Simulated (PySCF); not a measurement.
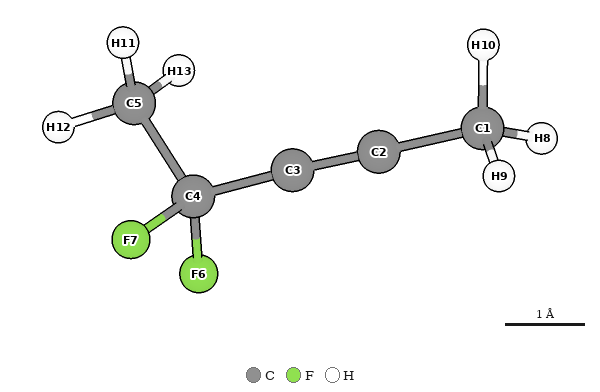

*The structure as given in the input (ball-and-stick view, seen at a tilt; atoms are numbered from 1 in the order of the input).*

## Run report: C5H6F2, geometry relaxation

- system: C5H6F2
- method: PBE0-D3(BJ)/def2-SVP geometry optimisation, gas phase (PySCF 2.14.0)

Input
```
{"job": {"xc": "PBE0", "basis": "def2-SVP", "d3": "d3bj", "grid": 1, "shake": 0.01, "kind": "geom"}, "charge": 0, "multiplicity": 1}
C      2.733690     0.284310     0.362900
C      1.334330    -0.059600     0.117660
C      0.168600    -0.330890    -0.083650
C     -1.160800    -0.708120    -0.324350
C     -2.174610     0.426180    -0.107700
F     -1.333860    -1.182540    -1.602640
F     -1.527410    -1.775220     0.476780
H      3.182870     0.660560    -0.574120
H      3.263460    -0.549120     0.744270
H      2.761040     1.104370     1.109560
H     -2.110760     0.767050     0.942290
H     -3.175880     0.084310    -0.293530
H     -1.954850     1.261830    -0.777800
```

The first line tells a small driver script what to run in PySCF; the rest is the geometry in Å.

Machine: 1 CPU thread, shared host.

Launched with:
```bash
OMP_NUM_THREADS=1 python <driver script> task.json out
```

Log
```
step   0  E = -393.05184394  max force = 0.068156
step   1  E = -393.05746167  max force = 0.017219
step   2  E = -393.05806057  max force = 0.005323
step   3  E = -393.05824108  max force = 0.002516
step   4  E = -393.05831448  max force = 0.002828
step   5  E = -393.05835267  max force = 0.001740
step   6  E = -393.05836351  max force = 0.000487
step   7  E = -393.05836635  max force = 0.000390
optimisation converged
```

Trajectory as extended XYZ (Å, eV, eV/Å), 8 frames, from step=0 to step=7
```
13
Properties=species:S:1:pos:R:3:forces:R:3 step=0 energy=-10695.48545
C     2.7337    0.2843    0.3629   -1.4514   1.5907  -0.4851
C     1.3343   -0.0596    0.1177   -0.0719  -0.0095  -0.0172
C     0.1686   -0.3309   -0.0837    2.6534   0.3184   0.3454
C    -1.1608   -0.7081   -0.3244   -3.5047  -0.6872  -0.4279
C    -2.1746    0.4262   -0.1077    1.1487  -0.0768   0.5977
F    -1.3339   -1.1825   -1.6026    0.3363   0.2364   0.1558
F    -1.5274   -1.7752    0.4768    0.3184   0.5368  -0.1030
H     3.1829    0.6606   -0.5741    0.1111  -0.1590   0.1978
H     3.2635   -0.5491    0.7443    0.8931  -1.1816   0.4448
H     2.7610    1.1044    1.1096    0.1719  -0.2009  -0.1702
H    -2.1108    0.7671    0.9423    0.0225  -0.0032  -0.2499
H    -3.1759    0.0843   -0.2935   -0.7427  -0.4802  -0.2177
H    -1.9548    1.2618   -0.7778    0.1153   0.1160  -0.0703
13
Properties=species:S:1:pos:R:3:forces:R:3 step=1 energy=-10695.63832
C     2.6739    0.4547    0.4037    0.1603  -0.2420   0.1564
C     1.3247    0.0457    0.0663    0.3413  -0.1617   0.0202
C     0.2304   -0.3829   -0.2134   -0.8066   0.0919  -0.1161
C    -1.1818   -0.7552   -0.4895    0.8855   0.2327   0.1276
C    -2.1660    0.2648    0.0234   -0.2337   0.0771  -0.2719
F    -1.3332   -0.9233   -1.8290   -0.1857  -0.0222   0.0358
F    -1.4274   -1.9539    0.0894   -0.1936  -0.2310   0.0184
H     3.1936    0.8830   -0.4666    0.0001   0.0044   0.0020
H     3.2612   -0.4158    0.7673   -0.1547   0.2606  -0.1449
H     2.6633    1.2048    1.2068    0.0373   0.0822   0.0184
H    -2.0194    0.4255    1.0974    0.0225  -0.0042   0.0418
H    -3.1896   -0.1076   -0.1545    0.1361   0.0406   0.0042
H    -2.0271    1.2169   -0.5148   -0.0088  -0.1284   0.1082
13
Properties=species:S:1:pos:R:3:forces:R:3 step=2 energy=-10695.65461
C     2.6830    0.4522    0.4017   -0.0069  -0.0150   0.0640
C     1.3302    0.0372    0.0766    0.0178  -0.1944  -0.0299
C     0.2254   -0.3775   -0.1978   -0.2077   0.1280   0.0092
C    -1.1759   -0.7520   -0.4776    0.2737   0.0868   0.0341
C    -2.1719    0.2644    0.0195   -0.0671   0.0153   0.0177
F    -1.3400   -0.9158   -1.8159   -0.0087  -0.0338  -0.0835
F    -1.4447   -1.9574    0.0892   -0.0019  -0.0546   0.0418
H     3.1900    0.8787   -0.4769   -0.0062   0.0075  -0.0122
H     3.2755   -0.4081    0.7538   -0.0181   0.0340  -0.0352
H     2.6863    1.2097    1.2009   -0.0075   0.0136  -0.0263
H    -2.0414    0.4198    1.0977   -0.0152   0.0098   0.0132
H    -3.1868   -0.1106   -0.1773    0.0283  -0.0055  -0.0097
H    -2.0271    1.2163   -0.5074    0.0195   0.0082   0.0168
13
Properties=species:S:1:pos:R:3:forces:R:3 step=3 energy=-10695.65953
C     2.6864    0.4474    0.3972   -0.0416   0.0707  -0.0048
C     1.3332    0.0264    0.0845   -0.0115  -0.1226  -0.0227
C     0.2208   -0.3704   -0.1845    0.0384   0.1294   0.0363
C    -1.1700   -0.7458   -0.4696   -0.0535  -0.0136   0.0018
C    -2.1782    0.2656    0.0205    0.0285  -0.0333   0.0381
F    -1.3294   -0.9126   -1.8105    0.0115  -0.0087  -0.0232
F    -1.4414   -1.9546    0.0958    0.0229   0.0136   0.0181
H     3.1804    0.8721   -0.4901   -0.0040   0.0042  -0.0058
H     3.2865   -0.4056    0.7432    0.0418  -0.0514   0.0174
H     2.6947    1.2119    1.1899   -0.0119  -0.0049  -0.0172
H    -2.0670    0.4165    1.1023   -0.0067  -0.0117  -0.0115
H    -3.1851   -0.1153   -0.1960   -0.0277  -0.0061  -0.0137
H    -2.0285    1.2211   -0.4962    0.0139   0.0345  -0.0126
13
Properties=species:S:1:pos:R:3:forces:R:3 step=4 energy=-10695.66152
C     2.6917    0.4432    0.3909   -0.0222   0.0479  -0.0232
C     1.3372    0.0189    0.0894    0.0105  -0.0563  -0.0124
C     0.2180   -0.3606   -0.1731    0.0792   0.0891   0.0288
C    -1.1682   -0.7397   -0.4617   -0.1454  -0.0650  -0.0237
C    -2.1858    0.2654    0.0218    0.0360  -0.0105   0.0153
F    -1.3219   -0.9098   -1.8041    0.0164  -0.0046   0.0116
F    -1.4369   -1.9495    0.1052    0.0260   0.0304  -0.0006
H     3.1755    0.8663   -0.5030   -0.0009  -0.0008   0.0001
H     3.2993   -0.4061    0.7346    0.0249  -0.0316   0.0175
H     2.7020    1.2126    1.1782   -0.0034  -0.0053   0.0004
H    -2.0887    0.4091    1.1056   -0.0056  -0.0092  -0.0019
H    -3.1882   -0.1186   -0.2107   -0.0172   0.0039  -0.0088
H    -2.0316    1.2255   -0.4866    0.0016   0.0120  -0.0032
13
Properties=species:S:1:pos:R:3:forces:R:3 step=5 energy=-10695.66256
C     2.6976    0.4398    0.3826   -0.0003   0.0095  -0.0163
C     1.3416    0.0142    0.0901    0.0115  -0.0061  -0.0070
C     0.2160   -0.3501   -0.1653    0.0476   0.0385   0.0128
C    -1.1696   -0.7351   -0.4545   -0.0895  -0.0627  -0.0236
C    -2.1931    0.2652    0.0246    0.0202   0.0004  -0.0037
F    -1.3182   -0.9103   -1.7971    0.0038   0.0028   0.0267
F    -1.4313   -1.9448    0.1158    0.0109   0.0278  -0.0049
H     3.1750    0.8608   -0.5158    0.0015  -0.0032   0.0013
H     3.3100   -0.4078    0.7261    0.0001  -0.0011   0.0061
H     2.7101    1.2124    1.1665    0.0025  -0.0045   0.0071
H    -2.1070    0.4018    1.1102   -0.0026  -0.0062   0.0015
H    -3.1931   -0.1187   -0.2203   -0.0041   0.0074  -0.0028
H    -2.0357    1.2293   -0.4763   -0.0016  -0.0026   0.0029
13
Properties=species:S:1:pos:R:3:forces:R:3 step=6 energy=-10695.66286
C     2.7010    0.4380    0.3756    0.0058  -0.0059  -0.0053
C     1.3437    0.0138    0.0868    0.0061   0.0124  -0.0039
C     0.2149   -0.3439   -0.1638    0.0050   0.0009  -0.0016
C    -1.1718   -0.7338   -0.4503   -0.0155  -0.0251  -0.0087
C    -2.1961    0.2654    0.0280    0.0005   0.0074  -0.0044
F    -1.3208   -0.9122   -1.7920   -0.0017  -0.0007   0.0156
F    -1.4285   -1.9419    0.1237    0.0023   0.0102  -0.0021
H     3.1774    0.8573   -0.5240    0.0014  -0.0027   0.0001
H     3.3133   -0.4098    0.7198   -0.0067   0.0069  -0.0008
H     2.7156    1.2112    1.1590    0.0029  -0.0023   0.0044
H    -2.1133    0.3980    1.1143   -0.0015  -0.0020   0.0024
H    -3.1961   -0.1164   -0.2212    0.0019   0.0047  -0.0002
H    -2.0369    1.2310   -0.4694   -0.0005  -0.0038   0.0046
13
Properties=species:S:1:pos:R:3:forces:R:3 step=7 energy=-10695.66294
C     2.7028    0.4368    0.3693    0.0037  -0.0071   0.0007
C     1.3444    0.0150    0.0820   -0.0020   0.0136  -0.0015
C     0.2142   -0.3408   -0.1652   -0.0109  -0.0138  -0.0060
C    -1.1738   -0.7335   -0.4472    0.0201   0.0059   0.0030
C    -2.1970    0.2663    0.0320   -0.0056   0.0032  -0.0020
F    -1.3257   -0.9147   -1.7877   -0.0042  -0.0017   0.0011
F    -1.4270   -1.9402    0.1300   -0.0025  -0.0018   0.0041
H     3.1801    0.8545   -0.5305    0.0007  -0.0014  -0.0013
H     3.3132   -0.4122    0.7140   -0.0042   0.0038  -0.0029
H     2.7198    1.2096    1.1531    0.0014  -0.0007   0.0000
H    -2.1141    0.3971    1.1185   -0.0004  -0.0001   0.0016
H    -3.1976   -0.1134   -0.2176    0.0024   0.0012   0.0002
H    -2.0370    1.2324   -0.4640    0.0015  -0.0011   0.0030
```

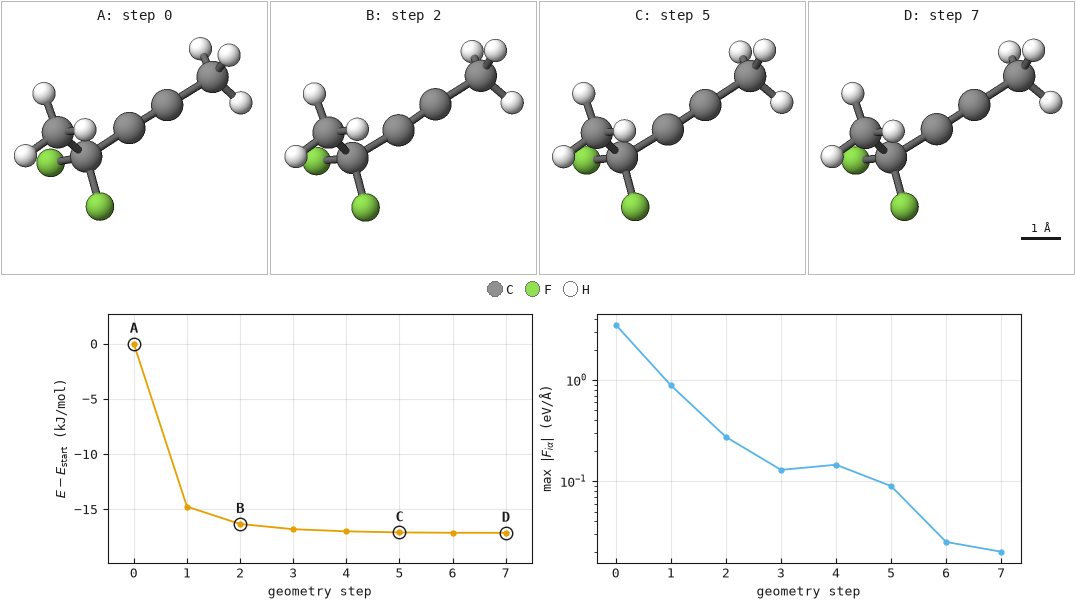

*Frames of the relaxation (ball-and-stick view, seen at a tilt) above the curves, on which the letters mark them (steps are counted from 0).*

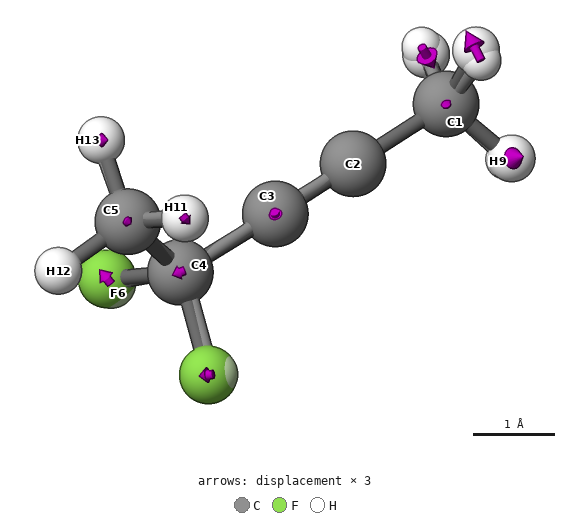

*Start (faint) and end (solid) with the displacements as pink arrows, magnified 3 times (ball-and-stick view, seen at a tilt). The two geometries are laid on each other by the best rigid fit.*

The largest move after the best rigid fit is that of H10, 0.15 Å. By element the largest moves are H 0.15 Å, F 0.08 Å, C 0.06 Å. Among the contacts that change: C3–C4 1.403 → 1.470 Å, C1–H9 1.059 → 1.101 Å, C4–C5 1.537 → 1.509 Å, C5–H12 1.074 → 1.099 Å. Among the angles that change: H8–C1–H9 111.7° → 107.9°, C2–C1–H10 108.1° → 111.1°, C3–C4–F6 111.8° → 109.3°. After 7 geometry steps the energy has fallen by 17.1 kJ/mol. Largest force component: 3.5 eV/Å at the start, 0.02 eV/Å at the end. (Atoms are counted from 1 in the order of the input.)

Results in brief

- outcome: converged
- total energy: −393.058366 hartree
- dipole moment: 2.92 D
- point group: C1
- wall time: 66 s
- peak memory: 0.51 GiB

Hardware: one thread of Arm Neoverse V1. The machine was shared with other jobs.
